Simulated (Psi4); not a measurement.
# RbF (SMILES [F][Rb]) at B2PLYP/def2-TZVPD (density fitting, core potential, density fitting for correlation, sweep point 4)

Aim: the vertical ionisation energy of RbF at B2PLYP/def2-TZVPD (density fitting, core potential, density fitting for correlation, sweep point 4), from 2 runs. 

The results are computed with Psi4 1.11.

### 1 The structure to begin with

RbF has 2 atoms, charge 0, and is taken as a singlet. SMILES: `[F][Rb]`. The shape is that of a PBE0-D4/def2-TZVP optimisation.

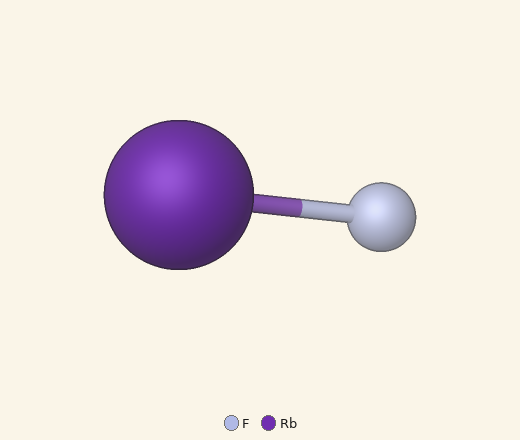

Viewed from a chosen angle; fluorine light blue, rubidium purple.

### 2 The energy at B2PLYP/def2-TZVPD (density fitting, core potential, density fitting for correlation, sweep point 4)

calc.py reads:

```python
import psi4

psi4.set_memory(1600000000)
psi4.set_num_threads(1)
psi4.set_output_file('frb.out', False)

molecule = psi4.geometry("""
0 1
F      0.000000     0.000000    -0.070970
Rb     0.000000     0.000000     2.268560
symmetry c1
""")

options = {'basis': 'def2-TZVPD', 'puream': True, 'scf_type': 'df', 'dft_radial_points': 99, 'dft_spherical_points': 590, 'num_frozen_docc': 1}
psi4.set_options(options)

e_tot, wfn = psi4.energy("B2PLYP", return_wfn=True)
print('E =', round(e_tot, 9))
for k, v in sorted(psi4.core.scalar_variables().items()):
    print(f'{k:45s} {v:18.10f}')
```

Command:

```console
$ python calc.py
```

frb.out:

```text
[...]
    !!!  WARNING: ECP capability is in beta. Please check occupations closely.  !!!
[...]
  Running in c1 symmetry.
[...]
  Nuclear repulsion =   18.321352606835564
[...]
  Multiplicity = 1
[...]
  Nalpha       = 9
  Nbeta        = 9
[...]
    Number of basis functions: 73
[...]
   @DF-RKS iter   1:  -123.64165016257812   -8.20960e-01   8.43183e-03 DIIS/ADIIS
[...]
   @DF-RKS iter   8:  -123.78635827471371   -2.11827e-08   2.80660e-07 DIIS
[...]
    Orbital Energies [Eh]
    ---------------------
    Doubly Occupied:
       1A    -25.119800     2A     -1.378294     3A     -1.087338
       4A     -0.693629     5A     -0.693629     6A     -0.680036
       7A     -0.295024     8A     -0.294676     9A     -0.294676
[...]
  @DF-RKS Final Energy:  -123.78635827471371
   => Energetics <=
    Nuclear Repulsion Energy =             18.3213526068355641
    One-Electron Energy =                -218.2294735164705628
    Two-Electron Energy =                  82.9854874876989896
    DFT Exchange-Correlation Energy =      -6.8637248527777013
    Empirical Dispersion Energy =           0.0000000000000000
    VV10 Nonlocal Energy =                  0.0000000000000000
    Total Energy =                       -123.7863582747137059
[...]
 Multipole Moments:
 ------------------------------------------------------------------------------------
     Multipole            Electronic (a.u.)      Nuclear  (a.u.)        Total (a.u.)
 ------------------------------------------------------------------------------------
 L = 1.  Multiply by 2.5417464519 to convert [e a0] to [Debye]
 Dipole X            :          0.0000000            0.0000000            0.0000000
 Dipole Y            :         -0.0000000            0.0000000           -0.0000000
 Dipole Z            :         28.8806991          -25.2397745            3.6409246
 Magnitude           :                                                    3.6409246
[...]
```

The script printed:

```text
E = -123.898364133
B2PLYP DOUBLE-HYBRID CORRECTION ENERGY             -0.1120058582
B2PLYP TOTAL ENERGY                              -123.8983641329
CURRENT ENERGY                                   -123.8983641329
CURRENT REFERENCE ENERGY                         -123.7863582747
DD SOLVATION ENERGY                                 0.0000000000
DFT FUNCTIONAL TOTAL ENERGY                      -123.7863582747
DFT TOTAL ENERGY                                 -123.8983641329
DFT VV10 ENERGY                                     0.0000000000
DFT XC ENERGY                                      -6.8637248528
DOUBLE-HYBRID CORRECTION ENERGY                    -0.1120058582
GRID ELECTRONS ALPHA                                8.9999986804
GRID ELECTRONS BETA                                 8.9999986804
GRID ELECTRONS TOTAL                               17.9999973609
NUCLEAR REPULSION ENERGY                           18.3213526068
ONE-ELECTRON ENERGY                              -218.2294735165
PCM POLARIZATION ENERGY                             0.0000000000
PE ENERGY                                           0.0000000000
SCF ITERATION ENERGY                             -123.7863582747
SCF ITERATIONS                                      8.0000000000
SCF TOTAL ENERGY                                 -123.7863582747
TWO-ELECTRON ENERGY                                82.9854874877
XC GRID RADIAL POINTS                              99.0000000000
XC GRID SPHERICAL POINTS                          590.0000000000
XC GRID TOTAL POINTS                           112574.0000000000
```

It took 6.6 s on 1 thread of Intel Xeon Platinum 8488C (Sapphire Rapids), shared host; peak memory 0.4 GiB.

### 3 The doublet cation

calc.py reads:

```python
import psi4

psi4.set_memory('1600 MB')
psi4.set_num_threads(1)
psi4.set_output_file('psi4.out', False)

molecule = psi4.geometry("""
1 2
F      0.000000     0.000000    -0.070970
Rb     0.000000     0.000000     2.268560
symmetry c1
""")

psi4.set_options({
    'basis': 'def2-TZVPD',
    'reference': 'uks',
    'puream': True,
    'scf_type': 'df',
    'dft_radial_points': 99,
    'dft_spherical_points': 590,
    'num_frozen_docc': 1,
    'maxiter': 100,
})

energy_value = psi4.energy('b2plyp')
print(f'b2plyp energy: {energy_value:.10f} Eh')
```

Command:

```console
$ python calc.py
```

psi4.out:

```text
[...]
    !!!  WARNING: ECP capability is in beta. Please check occupations closely.  !!!
[...]
  Running in c1 symmetry.
[...]
  Nuclear repulsion =   18.321352606835564
[...]
  Multiplicity = 2
[...]
  Nalpha       = 9
  Nbeta        = 8
[...]
    Number of basis functions: 73
[...]
   @DF-UKS iter   1:  -123.44628233347393   -6.25592e-01   2.58775e-03 ADIIS/DIIS
[...]
   @DF-UKS iter   7:  -123.47000945993098   -5.65878e-08   8.33654e-07 DIIS
[...]
   @S^2 Observed:                7.526315206E-01
[...]
    Orbital Energies [Eh]
    ---------------------
    Alpha Occupied:
       1A    -25.680059     2A     -1.644885     3A     -1.603654
       4A     -0.965551     5A     -0.919409     6A     -0.919409
       7A     -0.856807     8A     -0.799582     9A     -0.799582
    Alpha Virtual:
      10A     -0.172820    11A     -0.108649    12A     -0.108649
      13A     -0.106304    14A     -0.073513    15A     -0.073513
      16A     -0.070883    17A     -0.070883    18A     -0.070518
      19A     -0.057330    20A     -0.031375    21A     -0.029977
      22A     -0.029977    23A     -0.029302    24A     -0.029302
      25A     -0.026946    26A     -0.026946    27A     -0.009705
[...]
  @DF-UKS Final Energy:  -123.47000945993098
   => Energetics <=
    Nuclear Repulsion Energy =             18.3213526068355641
    One-Electron Energy =                -211.5641026778059199
    Two-Electron Energy =                  76.4690930516542409
    DFT Exchange-Correlation Energy =      -6.6963524406148691
    Empirical Dispersion Energy =           0.0000000000000000
    VV10 Nonlocal Energy =                  0.0000000000000000
    Total Energy =                       -123.4700094599309779
[...]
 Multipole Moments:
 ------------------------------------------------------------------------------------
     Multipole            Electronic (a.u.)      Nuclear  (a.u.)        Total (a.u.)
 ------------------------------------------------------------------------------------
 L = 1.  Multiply by 2.5417464519 to convert [e a0] to [Debye]
 Dipole X            :         -0.0000001            0.0000000           -0.0000001
 Dipole Y            :          0.0000000            0.0000000            0.0000000
 Dipole Z            :         25.9389356          -25.2397745            0.6991612
 Magnitude           :                                                    0.6991612
[...]
```

On the terminal:

```text
b2plyp energy: -123.5530305161 Eh
```

Wall time 6.9 s (1 thread of Intel Xeon Platinum 8488C (Sapphire Rapids), shared host); peak memory 0.4 GiB.

### 4 What came out

Level: B2PLYP/def2-TZVPD (density fitting, core potential, density fitting for correlation, sweep point 4), 1 core orbital frozen.

| quantity | value |
| --- | --- |
| singlet RbF: total energy | -123.89836 Eh |
| singlet RbF: HOMO energy (SCF part's orbitals) | -8.02 eV |
| singlet RbF: LUMO energy (SCF part's orbitals) | -0.73 eV |
| singlet RbF: HOMO–LUMO gap (SCF part's orbitals) | 7.28 eV |
| doublet cation: total energy | -123.55303 Eh |
| doublet cation: HOMO energy (SCF part's orbitals) (highest over α and β) | -20.73 eV |
| doublet cation: LUMO energy (SCF part's orbitals) (lowest over α and β) | -9.63 eV |
| doublet cation: ⟨S²⟩ | 0.753 |
| vertical ionisation energy (to the doublet cation) | 9.397 eV |

What this shows: Removing an electron at fixed nuclei costs 9.40 eV (217 kcal/mol). The negative HOMO energy of the first species, 8.02 eV, lies 1.38 eV below that difference.
